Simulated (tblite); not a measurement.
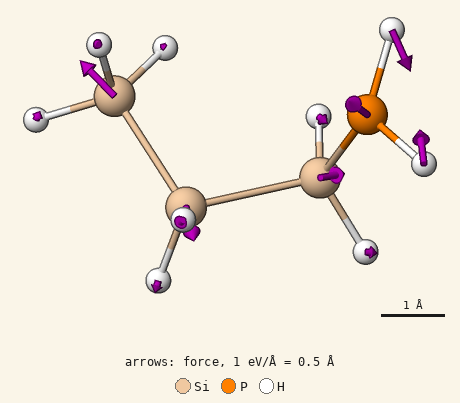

Starting geometry of Si3PH9 with the computed forces as purple arrows. Style: ball-and-stick. Shown at a tilt.

Theory: GFN2-xTB geometry optimisation, gas phase (tblite 0.8.0). 

### What follows when this structure is relaxed?

It isn't relaxed: the largest force vector, on the P atom, is 1.90 eV/Å. The final displacements follow the starting forces only in part (cosine between the two patterns 0.31). The energy falls by 28.3 kcal/mol in 143 geometry steps. An H atom moves most after the best rigid fit: 1.38 Å. By element the largest moves are H 1.38 Å, P 0.70 Å, Si 0.27 Å. Some distances before and after: Si–Si 2.209 → 2.322 Å, Si–Si 2.250 → 2.326 Å, P–Si 2.175 → 2.243 Å, H–P 1.444 → 1.381 Å. Among the angles between lasting bonds that change: H–P–H 114.8° → 92.2°, Si–P–H 116.0° → 96.1°, Si–P–H 114.1° → 95.0°. Groups turn about Si–Si by about 30°.

Run time: the GFN2-xTB geometry optimisation behind this (13 atoms in its input) took 1.6 s on one thread of Arm Neoverse N1, with a peak memory of 0.18 GiB. The host was shared with other jobs, which can slow a run.
